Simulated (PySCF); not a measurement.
```xyz
18
charge 0, multiplicity 1
C    -0.3359    0.5887    1.5263
C    -0.3218    0.1171    0.0656
C    -1.3865   -0.9581   -0.1634
C    -0.5565    1.3144   -0.8660
C     1.0255   -0.4197   -0.2223
C     1.7589   -1.4862   -0.6216
C     2.4491   -0.2784   -0.3079
O     3.4496    0.3656   -0.1989
H    -1.3003    1.0313    1.7641
H    -0.1632   -0.2484    2.1995
H     0.4413    1.3306    1.6928
H    -2.3754   -0.5577    0.0458
H    -1.3642   -1.3030   -1.1946
H    -1.2142   -1.8109    0.4894
H    -1.5263    1.7600   -0.6583
H     0.2142    2.0666   -0.7176
H    -0.5352    0.9996   -1.9072
H     1.7323   -2.5051   -0.9375
```

Geometry: an end point of a reaction path computed with GFN2-xTB.

What structure does this define?

It has 18 atoms: 7 carbon, 10 hydrogen and 1 oxygen (C7H10O). SMILES: `CC(C)(C)c1cc1=O`. Independent rings (smallest set): 1 of 3 members, 1 of them aromatic. Coordination, clear cases only: 4 C tetrahedral.

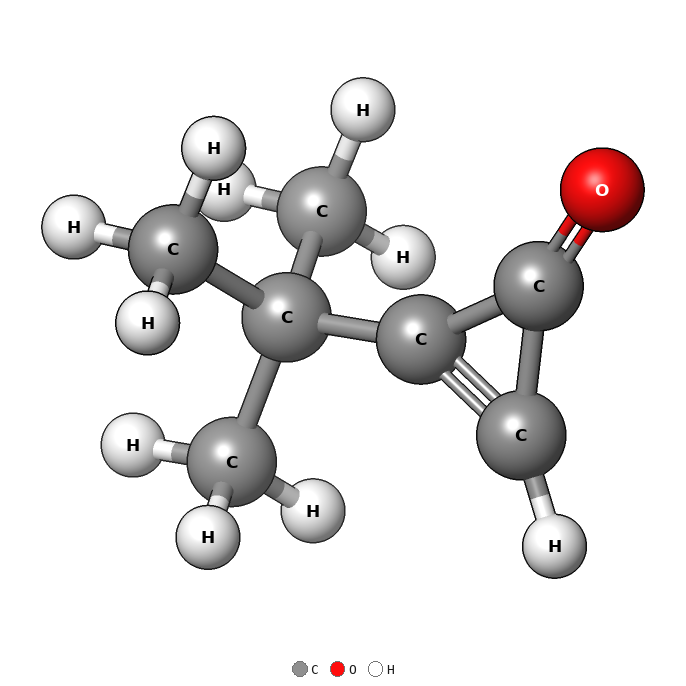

Timing: the PBE0/pcSseg-1 NMR shielding run behind this (18 atoms in its input) took 68 s on one thread (processor not recorded).
